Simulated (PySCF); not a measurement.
**C$_{3}$H$_{5}$ClO$_{2}$S: density, localisation and related maps**

```xyz
12

C    -1.7695   -0.6725   -0.2177
C    -0.7066   -0.5637    0.5606
C     0.1165    0.6581    0.6535
S     1.5990    0.3214   -0.3408
O     2.1148   -0.9752   -0.0498
O     2.4873    1.4381   -0.3168
Cl    0.8029    0.2378   -2.2124
H    -2.3205   -1.5931   -0.2940
H    -2.1350    0.1563   -0.8014
H    -0.3453   -1.4079    1.1297
H     0.4986    0.8622    1.6494
H    -0.3409    1.5380    0.2137
```

Geometry: GFN2-xTB.

Computed with B3LYP/def2-SVPD, SCF density, gas phase in PySCF.

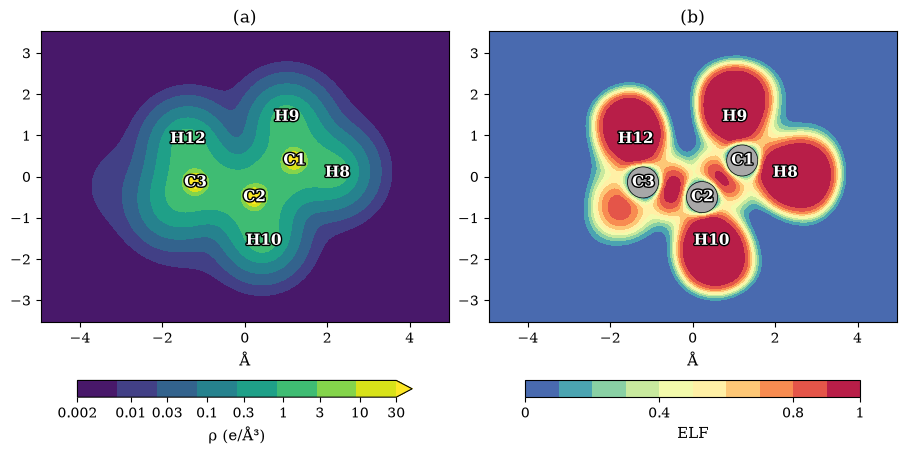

Figure 1. (a) electron density; (b) ELF on the plane of atoms C3, C2 and H10. Grey discs cover the atomic cores in the ELF map.

> Read the bonding off the picture.

The plane passes through C and H nuclei.
C–C (1.32 Å): ρ at the midpoint is about 2.4 e/Å³; the ELF peaks at about 0.95 between the atoms; a short, multiple covalent bond.
C–H (1.08 Å): ρ at the midpoint is about 2 e/Å³; the ELF climbs to about 1 towards the hydrogen, as it does in any bond to H: a covalent bond by its length.
C–C (1.48 Å): ρ at the midpoint is about 1.8 e/Å³; the ELF peaks at about 0.95 between the atoms: a shared electron pair.

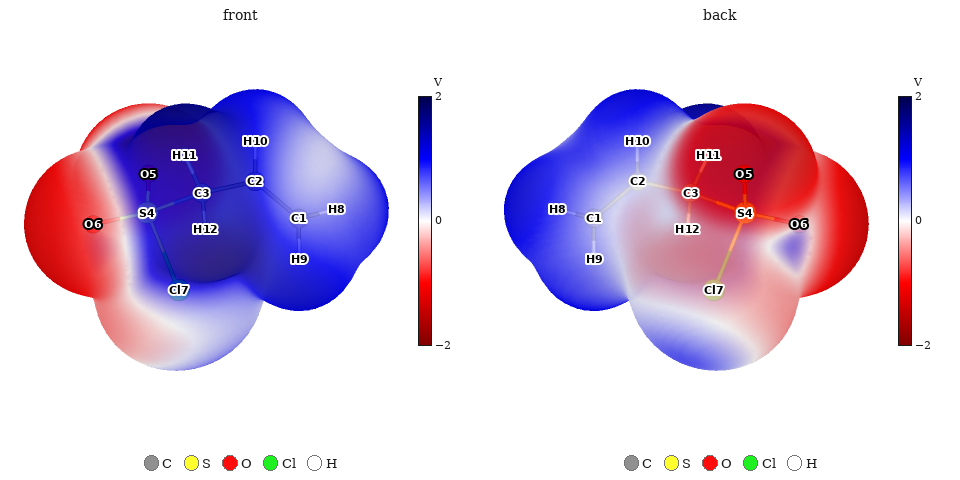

Figure 2. The molecular electrostatic potential painted on the density surface at 0.002 e/bohr³, seen from the front and from behind; the colour scale runs from red (negative) to blue (positive).

> Where is the surface potential most negative and most positive?

The most negative region (about −1.3 V) lies over O5 and O6, the most positive (about +1.7 V) over H11 and H12. Cl7 shows a σ-hole: about +0.7 V at the tip opposite its bond, against about −0.2 V on its flanks.

> How polar is the molecule by this calculation?

Its dipole moment is 4.29 D.

Run time: the TDDFT B3LYP/def2-SVPD run behind this (12 atoms in its input) took 33 s of wall time on one thread of Arm Neoverse V1, with a peak memory of 0.83 GiB. The host was shared with other jobs, which can slow a run.
